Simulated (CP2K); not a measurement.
# UPBE0/TZV2P-MOLOPT-PBE0-GTH (core potential) run of BCl2 (SMILES Cl[B]Cl)

Aim: the energy change on altering one bond length of BCl2 at UPBE0/TZV2P-MOLOPT-PBE0-GTH (core potential), from 2 runs. 

The results are computed with CP2K 2026.2.

2 further runs of the same task are left out: 2 set aside as unsound or not needed.

### Step 1. The structure to begin with

BCl2 has 3 atoms, charge 0, and is taken as a doublet. As SMILES, `Cl[B]Cl`. Geometry: relaxed at PBE0-D4/def2-TZVP.

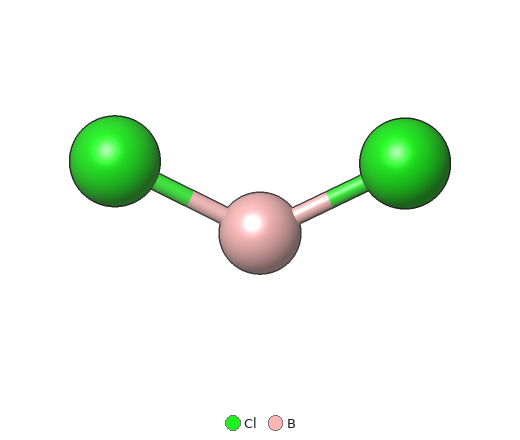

Viewed from a chosen angle; chlorine green, boron pink.

### Step 2. A single-point energy at UPBE0/TZV2P-MOLOPT-PBE0-GTH (core potential)

Input file job.inp:

```
&GLOBAL
  PROJECT_NAME job
  RUN_TYPE ENERGY
  PRINT_LEVEL MEDIUM
&END

&FORCE_EVAL
  METHOD Quickstep
  &DFT
    BASIS_SET_FILE_NAME BASIS_MOLOPT_UZH
    BASIS_SET_FILE_NAME BASIS_ADMM_UZH
    POTENTIAL_FILE_NAME POTENTIAL_UZH
    MULTIPLICITY 2
    SPIN_POLARIZED T
    &QS
      METHOD GPW
      EPS_DEFAULT 1.0E-10
    &END
    ! real-space grids
    &MGRID
      CUTOFF 400
      REL_CUTOFF 50
      NGRIDS 4
    &END
    ! isolated system
    &POISSON
      PERIODIC NONE
      POISSON_SOLVER MULTIPOLE
    &END
    ! self-consistent field
    &SCF
      SCF_GUESS ATOMIC
      EPS_SCF 1.0E-06
      MAX_SCF 30
      &OT
        MINIMIZER DIIS
        PRECONDITIONER FULL_ALL
      &END
      &OUTER_SCF
        EPS_SCF 1.0E-06
        MAX_SCF 10
      &END
    &END
    ! functional
    &XC
      &XC_FUNCTIONAL
        &PBE
          SCALE_X 0.75
          SCALE_C 1.0
        &END
      &END
      ! exact exchange
      &HF
        FRACTION 0.25
        &SCREENING
          EPS_SCHWARZ 1.0E-09
        &END
        &MEMORY
          MAX_MEMORY 1050
        &END
      &END
    &END
    &AUXILIARY_DENSITY_MATRIX_METHOD
      ADMM_TYPE ADMMS
      EXCH_CORRECTION_FUNC PBEX
    &END
    ! extra output
    &PRINT
      &MOMENTS
        PERIODIC F
        REFERENCE COM
        MAX_MOMENT 1
      &END
      &MO_CUBES
        NLUMO 5
        NHOMO -1
        WRITE_CUBE F
      &END
      &HIRSHFELD OFF
      &END
    &END
  &END
  ! atoms, cell and kinds
  &SUBSYS
    &CELL
      ABC 7.8 10 7.5
      PERIODIC NONE
    &END
    &COORD
      Cl     0.371500    -1.525600     0.030000
      B     -0.463900    -0.050300    -0.256900
      Cl     0.081500     1.511100     0.213700
    &END
    &TOPOLOGY
      &CENTER_COORDINATES
      &END
    &END
    &KIND Cl
      BASIS_SET ORB TZV2P-MOLOPT-PBE0-GTH-q7
      BASIS_SET AUX_FIT admm-tzp-q7
      POTENTIAL GTH-PBE0-q7
    &END
    &KIND B
      BASIS_SET ORB TZV2P-MOLOPT-PBE0-GTH-q3
      BASIS_SET AUX_FIT admm-tzp-q3
      POTENTIAL GTH-PBE0-q3
    &END
  &END
&END
```

Launch:

```sh
$ OMP_NUM_THREADS=1 cp2k.psmp -i job.inp > job.out 2>&1
```

Standard output:

```text
CP2K| version string:                                       CP2K version 2026.2
[...]
 GLOBAL| Method name                                                        CP2K
[...]
 GLOBAL| Run type                                                         ENERGY
[...]
 DFT| Spin unrestricted (spin-polarized) Kohn-Sham calculation               UKS
 DFT| Multiplicity                                                             2
[...]
 DFT| Charge                                                                   0
[...]
 FUNCTIONAL| PBE:
 QS| Method:                                                                 GPW
[...]
 QS| Density cutoff [a.u.]:                                                200.0
[...]
 QS| Relative density cutoff [a.u.]:                                        25.0
[...]
                             - Atoms:                                          3
[...]
                             - Spherical basis functions:                     87
[...]
 Number of electrons:                                                          9
[...]
     1 OT DIIS     0.15E+00    4.0     0.08621679       -31.4676709347 -3.15E+01
[...]
    27 OT DIIS     0.15E+00    3.6     0.00000096       -32.8054755890 -3.56E-10
  *** SCF run converged in    27 steps ***
[...]
  Overlap energy of the core charge distribution:               0.00000021427773
  Self energy of the core charge distribution:                -73.26966041081387
  Core Hamiltonian energy:                                     17.33775746191639
  Hartree energy:                                              29.97058639544424
  Exchange-correlation energy:                                 -5.27699271699303
  Hartree-Fock Exchange energy:                                -1.56716653281084
  Total energy:                                               -32.80547558897938
[...]
                     Mulliken Population Analysis
 #  Atom  Element  Kind  Atomic population (alpha,beta) Net charge  Spin moment
       1     Cl       1         3.598117     3.546127    -0.144244     0.051990
       2     B        2         1.803693     0.907679     0.288628     0.896014
       3     Cl       1         3.598190     3.546194    -0.144384     0.051996
 # Total charge and spin        9.000000     8.000000     0.000000     1.000000
[...]
  Dipole moment [Debye]
    X=  0.2954488E+00 Y=  0.1820833E-01 Z=  0.1608751E+00  Total=      0.3369011
[...]
 WARNING : did not converge in ot_eigensolver
 number of iterations          299  exceeded maximum
 current gradient / target gradient   5.3120983660931639E-005  /    1.0000000000000001E-005
[...]
 HOMO - LUMO gap [eV] :    7.769784
 ENERGY| Total FORCE_EVAL ( QS ) energy [hartree]            -32.805475588979384
[...]
```

It took 1.7 min on 1 thread of Arm Neoverse V1, shared host; peak memory 0.81 GiB.

### Step 3. The distorted shape at the same level

Input file job.inp:

```
&GLOBAL
  PROJECT_NAME job
  RUN_TYPE ENERGY
  PRINT_LEVEL MEDIUM
&END GLOBAL

&FORCE_EVAL
  METHOD QUICKSTEP
  &DFT
    BASIS_SET_FILE_NAME BASIS_MOLOPT_UZH
    BASIS_SET_FILE_NAME BASIS_ADMM_UZH
    POTENTIAL_FILE_NAME POTENTIAL_UZH
    CHARGE 0
    MULTIPLICITY 2
    UKS T
    &QS
      METHOD GPW
      EPS_DEFAULT 1.0E-10
    &END QS
    &MGRID
      CUTOFF 400
      REL_CUTOFF 50
      NGRIDS 4
    &END MGRID
    &POISSON
      PERIODIC NONE
      POISSON_SOLVER MULTIPOLE
    &END POISSON
    &SCF
      SCF_GUESS ATOMIC
      EPS_SCF 1.0E-06
      MAX_SCF 40
      &OT ON
        MINIMIZER CG
        PRECONDITIONER FULL_ALL
      &END OT
      &OUTER_SCF
        EPS_SCF 1.0E-06
        MAX_SCF 8
      &END OUTER_SCF
    &END SCF
    &XC
      &XC_FUNCTIONAL
        &PBE
          SCALE_X 0.75
          SCALE_C 1.0
        &END PBE
      &END XC_FUNCTIONAL
      &HF
        FRACTION 0.25
        &SCREENING
          EPS_SCHWARZ 1.0E-09
          SCREEN_ON_INITIAL_P F
        &END SCREENING
        &INTERACTION_POTENTIAL
          POTENTIAL_TYPE COULOMB
        &END INTERACTION_POTENTIAL
        &MEMORY
          MAX_MEMORY 1050
        &END MEMORY
      &END HF
    &END XC
    &AUXILIARY_DENSITY_MATRIX_METHOD
      ADMM_TYPE ADMMS
      EXCH_CORRECTION_FUNC PBEX
    &END AUXILIARY_DENSITY_MATRIX_METHOD
    &PRINT
      &MOMENTS
        PERIODIC F
        REFERENCE COM
        MAX_MOMENT 1
      &END MOMENTS
      &MO_CUBES
        NLUMO 3
        NHOMO -1
        WRITE_CUBE F
      &END MO_CUBES
      &HIRSHFELD OFF
      &END HIRSHFELD
    &END PRINT
  &END DFT
  &SUBSYS
    &CELL
      ABC [angstrom] 7.8 10.8 7.7
      PERIODIC NONE
    &END CELL
    &COORD
      Cl     0.098814    -2.306260    -0.205288
      B     -0.736586    -0.830960    -0.492188
      Cl     0.081500     1.511100     0.213700
    &END COORD
    &TOPOLOGY
      &CENTER_COORDINATES
      &END CENTER_COORDINATES
    &END TOPOLOGY
    &KIND Cl
      BASIS_SET ORB TZV2P-MOLOPT-PBE0-GTH-q7
      BASIS_SET AUX_FIT admm-tzp-q7
      POTENTIAL GTH-PBE0-q7
    &END KIND
    &KIND B
      BASIS_SET ORB TZV2P-MOLOPT-PBE0-GTH-q3
      BASIS_SET AUX_FIT admm-tzp-q3
      POTENTIAL GTH-PBE0-q3
    &END KIND
  &END SUBSYS
&END FORCE_EVAL
```

Launch:

```sh
$ OMP_NUM_THREADS=1 cp2k.psmp job.inp > job.out
```

Standard output:

```text
CP2K| version string:                                       CP2K version 2026.2
[...]
 GLOBAL| Method name                                                        CP2K
[...]
 GLOBAL| Run type                                                         ENERGY
[...]
 DFT| Spin unrestricted (spin-polarized) Kohn-Sham calculation               UKS
 DFT| Multiplicity                                                             2
[...]
 DFT| Charge                                                                   0
[...]
 FUNCTIONAL| PBE:
 QS| Method:                                                                 GPW
[...]
 QS| Density cutoff [a.u.]:                                                200.0
[...]
 QS| Relative density cutoff [a.u.]:                                        25.0
[...]
                             - Atoms:                                          3
[...]
                             - Spherical basis functions:                     87
[...]
 Number of electrons:                                                          9
[...]
     1 OT CG       0.15E+00    4.4     0.06599073       -31.9626158939 -3.20E+01
[...]
    28 OT CG       0.21E+00    4.0     0.00000081       -32.7131185860 -1.89E-10
  *** SCF run converged in    28 steps ***
[...]
  Overlap energy of the core charge distribution:               0.00000010719417
  Self energy of the core charge distribution:                -73.26966041081387
  Core Hamiltonian energy:                                     16.95170499794268
  Hartree energy:                                              30.28644844806566
  Exchange-correlation energy:                                 -5.15644533173934
  Hartree-Fock Exchange energy:                                -1.52516639668787
  Total energy:                                               -32.71311858603857
[...]
                     Mulliken Population Analysis
 #  Atom  Element  Kind  Atomic population (alpha,beta) Net charge  Spin moment
       1     Cl       1         3.527221     3.493079    -0.020300     0.034142
       2     B        2         1.613145     1.057209     0.329645     0.555936
       3     Cl       1         3.859634     3.449711    -0.309345     0.409923
 # Total charge and spin        9.000000     8.000000    -0.000000     1.000000
[...]
  Dipole moment [Debye]
    X= -0.4256545E+00 Y= -0.4204835E+01 Z= -0.7148514E+00  Total=      4.2863544
[...]
 WARNING : did not converge in ot_eigensolver
 number of iterations          299  exceeded maximum
 current gradient / target gradient   2.2345304642284208E-005  /    1.0000000000000001E-005
[...]
 HOMO - LUMO gap [eV] :    3.851148
 ENERGY| Total FORCE_EVAL ( QS ) energy [hartree]            -32.713118586038568
[...]
```

It took 3.3 min on 1 thread of Arm Neoverse V1, shared host; peak memory 0.86 GiB.

### Step 4. Summary of results

At UPBE0/TZV2P-MOLOPT-PBE0-GTH (core potential):

| quantity | value |
| --- | --- |
| first shape: total energy | -32.80548 Eh |
| first shape: dipole moment | 0.34 D |
| first shape: HOMO energy (highest over α and β) | -6.38 eV |
| first shape: LUMO energy (lowest over α and β) | -1.88 eV |
| first shape: ⟨S²⟩ | 0.754 |
| distorted shape: total energy | -32.71312 Eh |
| distorted shape: dipole moment | 4.29 D |
| distorted shape: HOMO energy (highest over α and β) | -8.06 eV |
| distorted shape: LUMO energy (lowest over α and β) | -4.21 eV |
| distorted shape: ⟨S²⟩ | 0.789 |
| energy change with the B2–Cl3 bond stretched from 1.720 to 2.579 Å | 2.513 eV |

In words: With the B2–Cl3 bond stretched from 1.720 to 2.579 Å the energy rises by 2.51 eV (242 kJ/mol).
